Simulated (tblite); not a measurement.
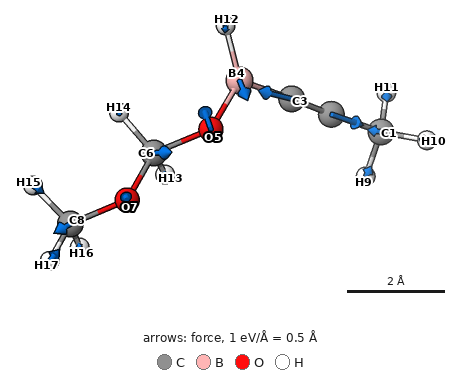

Starting geometry of C₅H₉BO₂ with the computed forces as blue arrows. Style: ball-and-stick. Shown from a free direction.

Method: tblite, GFN2-xTB geometry optimisation, gas phase. 

Is this structure relaxed? If not, where do the atoms go?

It isn't relaxed: the largest force vector, on an O atom, is 2.23 eV/Å. The final displacements have little in common with the starting forces (cosine between the two patterns 0.23). The atom that moves furthest after the best rigid fit is an H atom (2.25 Å). By element the largest moves are H 2.25 Å, O 1.60 Å, C 1.02 Å, B 0.51 Å. Near-neighbour distances that change, for instance: B–O 1.469 → 1.343 Å, C–H 1.114 → 1.088 Å, C–C 1.470 → 1.446 Å, B–C 1.537 → 1.515 Å. Bond angles that change, for instance: B–O–C 108.9° → 123.8°, O–C–H 109.9° → 105.5°, C–O–C 109.3° → 113.7°. Among other motions, groups turn about C–O by about 115°, B–O by about 95°, C–O by about 90°. Over 156 geometry steps the energy falls by 26.9 kcal/mol.
